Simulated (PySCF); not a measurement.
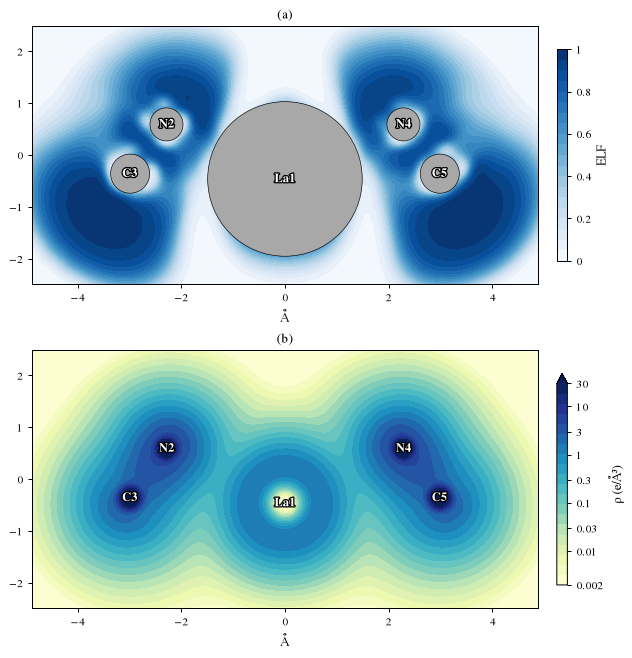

Figure 1: C2LaN2 (La(NC)2). (a) electron localisation function; (b) electron density on the molecular plane. Grey discs cover the atomic cores in the ELF map.

Core potentials replace the inner electrons of La.

Theory: RKS PBE0, La lcecp-0-SVP with ECP47, N def2-SVP, C def2-SVP; non-relativistic Hamiltonian with scalar-relativistic core potentials where named; density fitting in PySCF 2.14.0.

```yaml
atoms:
  - { symbol: La, position_ang: [0.0000, 0.0000, 0.2276] }
  - { symbol: N, position_ang: [2.2847, 0.0000, 1.2798] }
  - { symbol: C, position_ang: [2.9858, 0.0000, 0.3299] }
  - { symbol: N, position_ang: [-2.2847, 0.0000, 1.2798] }
  - { symbol: C, position_ang: [-2.9858, 0.0000, 0.3299] }
```

**Describe what can be read from this map.**

The plane passes through La, N and C nuclei.
C–N (1.18 Å): ρ is about 3.5 e/Å³ halfway; the ELF peaks at about 0.90 between the atoms; a multiple bond.
La–N (2.52 Å): ρ at the midpoint is about 0.34 e/Å³; the ELF peaks at about 0.80 in the valence shell of N, 0.7 Å from its nucleus, and drops to about 0.15 between the two atoms; a closed-shell, largely ionic contact.
C–La (2.99 Å): ρ is about 0.2 e/Å³ halfway; the ELF peaks at about 0.80 in the valence shell of C, 0.8 Å from its nucleus, and drops to about 0.10 between the two atoms.

Cost: the PySCF run behind this (5 atoms in its input) took 9.1 s (wall time) on 2 threads of Arm Neoverse V1. The host was shared, so the time is rough.
